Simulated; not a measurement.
# GaH (charge -1): rigid scan of one bond length from a Python script

How does the energy of GaH (charge -1) change as one bond is stretched? A script is to give a rigid scan of one bond length; the system is GaH (charge -1).

All numbers are computed with an electronic-structure code, driven from Python. Level of theory: CCSD(T)/def2-SVP.

### Step 1. Starting point

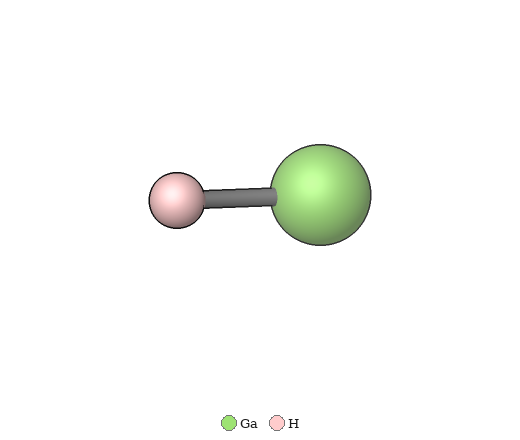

The structure that the script starts from, seen from a chosen angle (gallium green, hydrogen pink).

No structure file is read: the coordinates are typed or built in the script.

### Step 2. The code

The input, gah_scan.py:

```python
"""Potential curve of GaH(-) along one bond."""

import warnings

import dft as az
from ase.data import atomic_masses, atomic_numbers
import matplotlib.pyplot as plt
import numpy as np

params = {
    "basis_set": "def2-SVP",
    "method": "CCSD(T)",
    "charge": -1,
}


def main() -> None:
    warnings.simplefilter("ignore", az.DeckWarning)

    molecule = (
        az.Crystal.molecule()
        .atom("Ga", (0.0, 0.0, 0.0))
        .atom("H", (0.0, 0.0, 1.625))
    )

    symbols = [site.symbol for site in molecule.cartesian_sites]
    start = np.array([site.position_ang for site in molecule.cartesian_sites])
    axis = (start[1] - start[0]) / np.linalg.norm(start[1] - start[0])
    moving = [1]
    lengths, energies = [1.43, 1.495, 1.56, 1.625, 1.69, 1.755, 1.82, 1.918], []
    for length in lengths:
        xyz = start.copy()
        xyz[moving] += (length - np.linalg.norm(start[1] - start[0])) * axis
        point = az.Crystal.molecule()
        for symbol, place in zip(symbols, xyz):
            point = point.atom(symbol, place.tolist())
        calc = (
            point.calculation()
            .basis(gaussian=params["basis_set"])
            .correlation(params["method"])
            .charge(params["charge"])
            .spin("collinear", total=1)
            .accuracy("medium")
            .scf(lower_state_search="light")
        )
        report = calc.run().report
        energies.append(report["free_energy_ev"])
        print(f"r = {length:6.3f} A  E = {energies[-1]:.5f} eV  <S^2> = {abs(report['mean_field']['state']['spin_squared']):.3f}")

    # quartic fit about the minimum
    fit = np.polynomial.Polynomial.fit(lengths, np.array(energies) - min(energies), 4).convert()
    roots = [r.real for r in fit.deriv().roots() if abs(r.imag) < 1e-9 and fit.deriv(2)(r.real) > 0]
    r_e = min(roots, key=lambda r: abs(r - lengths[int(np.argmin(energies))]))
    print(f"minimum of the fit at {r_e:.4f} A, force constant {fit.deriv(2)(r_e):.2f} eV/A^2")
    m1, m2 = (atomic_masses[atomic_numbers[s]] for s in symbols)
    mu = m1 * m2 / (m1 + m2)
    print(f"harmonic wavenumber {521.4709 * np.sqrt(fit.deriv(2)(r_e) / mu):.0f} 1/cm, rotational constant {16.857629 / (mu * r_e ** 2):.4f} 1/cm")
    plt.figure(figsize=(4.5, 3))
    plt.plot(lengths, np.array(energies) - min(energies), "o-")
    plt.xlabel("bond length (A)")
    plt.ylabel("E - E(min) (eV)")
    plt.tight_layout()
    plt.savefig("scan.png", dpi=100)


if __name__ == "__main__":
    main()
```

### Step 3. Launch

Run with:

```sh
> python gah_scan.py
```

The program printed:

```text
r =  1.430 A  E = -52347.20545 eV  <S^2> = 0.763
r =  1.495 A  E = -52347.42189 eV  <S^2> = 0.763
r =  1.560 A  E = -52347.55804 eV  <S^2> = 0.763
r =  1.625 A  E = -52347.63293 eV  <S^2> = 0.763
r =  1.690 A  E = -52347.66140 eV  <S^2> = 0.763
r =  1.755 A  E = -52347.65498 eV  <S^2> = 0.763
r =  1.820 A  E = -52347.62261 eV  <S^2> = 0.763
r =  1.918 A  E = -52347.53955 eV  <S^2> = 0.763
minimum of the fit at 1.7079 A, force constant 7.48 eV/A^2
harmonic wavenumber 1431 1/cm, rotational constant 5.8164 1/cm
```

Wall time 25 s (1 thread of Arm Neoverse V1, shared host); peak memory 0.21 GiB.

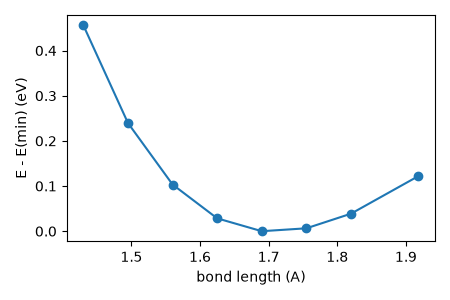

scan.png, as the script drew it.

Lines on the test bed's own set-up are left out of the output.

### Step 4. What each run gave

One row for each of the 8 runs:

| run | distance (Å) | energy from run 5 (eV) | <S²> | iterations in all | CPU time (s) |
| --- | --- | --- | --- | --- | --- |
| 1 | 1.43 | 0.4559 | 0.76 | 293 | 3.6 |
| 2 | 1.50 | 0.2395 | 0.76 | 316 | 3.7 |
| 3 | 1.56 | 0.1034 | 0.76 | 371 | 3.8 |
| 4 | 1.62 | 0.0285 | 0.76 | 214 | 2.5 |
| 5 | 1.69 | 0.0000 | 0.76 | 200 | 2.4 |
| 6 | 1.75 | 0.0064 | 0.76 | 202 | 2.5 |
| 7 | 1.82 | 0.0388 | 0.76 | 209 | 2.5 |
| 8 | 1.92 | 0.1219 | 0.76 | 243 | 2.8 |

### Step 5. Summary of results

| quantity | value |
| --- | --- |
| bond length at the fit's minimum | 1.7079 Å |
| runs compared | 8 |
| range of energy | 0.456 eV |
| lowest point, distance (Å) | 1.69 |

**Reading.** The lowest point is at 1.690 Å. At the shortest distance (1.43 Å) the energy is 0.46 eV higher, at the longest (1.92 Å) 0.12 eV. Notes:
- The basis set is modest, and single-reference methods fail as a bond breaks.
- The species is open-shell (spin multiplicity 2).
- Anions want diffuse functions, which this basis lacks.
